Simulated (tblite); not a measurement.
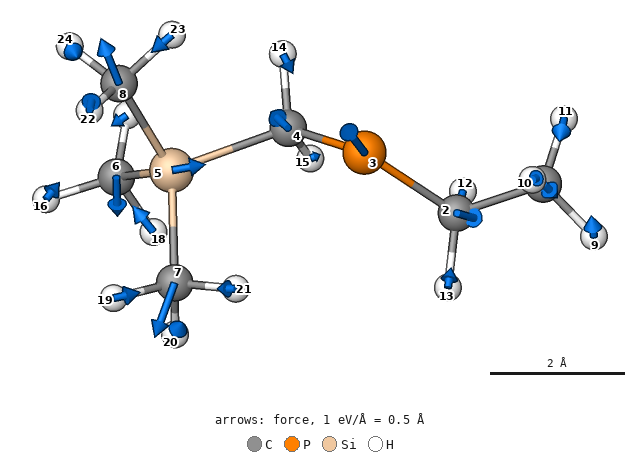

Starting geometry of C6H16PSi (charge −1) with the computed forces as blue arrows. A ball-and-stick model, seen at a tilt.

These are results of GFN2-xTB geometry optimisation, gas phase in tblite 0.8.0, not measurements. 

Question: Is this structure relaxed? If not, where do the atoms go?

Answer: It isn't relaxed: the largest force vector, on the P atom, is 2.18 eV/Å. The final displacements have little in common with the starting forces (cosine between the two patterns 0.09). The energy falls by 83.8 kJ/mol in 133 geometry steps. The atom that moves furthest after the best rigid fit is the P atom (1.14 Å). Largest moves by element: P 1.14 Å, H 0.94 Å, C 0.59 Å, Si 0.34 Å. Among the contacts that change: C–P 1.803 → 1.880 Å, C–P 1.822 → 1.888 Å, C–Si 1.856 → 1.915 Å, C–Si 1.876 → 1.931 Å. Among the angles between lasting bonds that change: C–P–C 105.2° → 95.2°, C–Si–C 104.3° → 112.2°, H–C–H 114.8° → 107.6°. Among other motions, groups turn about C–P by about 40°, C–Si by about 40°, C–P by about 35°. The run took 5 s on 1 thread of Intel(R) Xeon(R) Processor @ 2.50GHz, with other jobs on the host.
